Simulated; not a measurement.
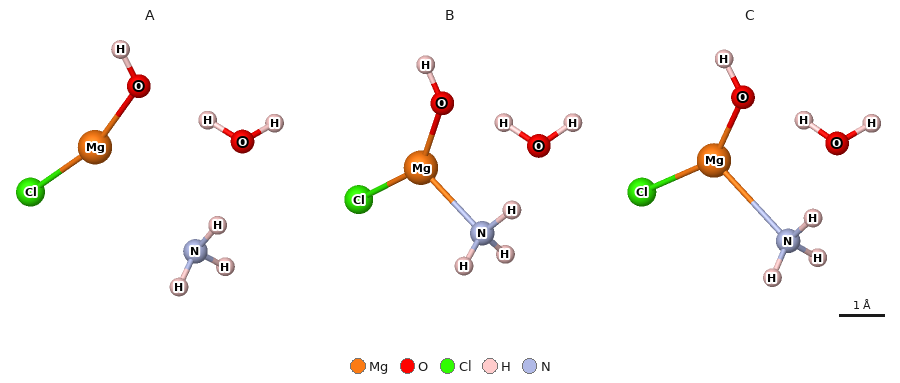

3 geometries from one relaxation of MgNH₆O₂Cl, in shuffled order. Style: ball-and-stick. Shown at a tilt.

The run was meant to prepare an end point of a later path (reaction) calculation, from a guessed geometry; whether the relaxed structure still is that end point isn't judged here.

The calculation used RKS BHLYP-D4/def2-SVP. Settings: no spin polarisation; force threshold 0.03 eV/Å; at most 50 steps.

Put them in the order of the run, from the start to the converged end.

A, C, B. They are steps 0, 3, 13, at +37.3 kcal/mol, +10.5 kcal/mol relative to the last. The atom that moves furthest after the best rigid fit is the Mg atom (0.81 Å). By element the largest moves are Mg 0.81 Å, Cl 0.66 Å, H 0.58 Å, N 0.50 Å, O 0.49 Å. Among the contacts that change: Mg–N 3.398 → 2.116 Å, H–Mg 3.669 → 2.574 Å, Mg–O 1.992 → 1.837 Å, Cl–Mg 2.191 → 2.224 Å. New bonds form, among them: Mg–N (3.40 → 2.12 Å). Bond angles that change, for instance: O–Mg–Cl 163.5° → 144.6°, Mg–O–H 121.9° → 133.7°, H–O–H 103.7° → 105.7°. The energy falls by 37.3 kcal/mol in 12 accepted moves (13 points after the start). Largest force component: 2 eV/Å at the start, 0.028 eV/Å at the end. The line search rejected the trial step at point 6 of the run, counted from 0.

Cost: the BHLYP-D4/def2-SVP relaxation behind this (11 atoms in its input) took 36 s of wall time on 2 threads of Intel Xeon Platinum 8488C (Sapphire Rapids), with a peak memory of 0.25 GiB. Command: `dft run input.yaml --threads 2 --pin off --max-ram 3072MiB --backend cpu --events-out ev --progress --plain --runs-dir out`. The host was shared with other jobs. The program was a development build.
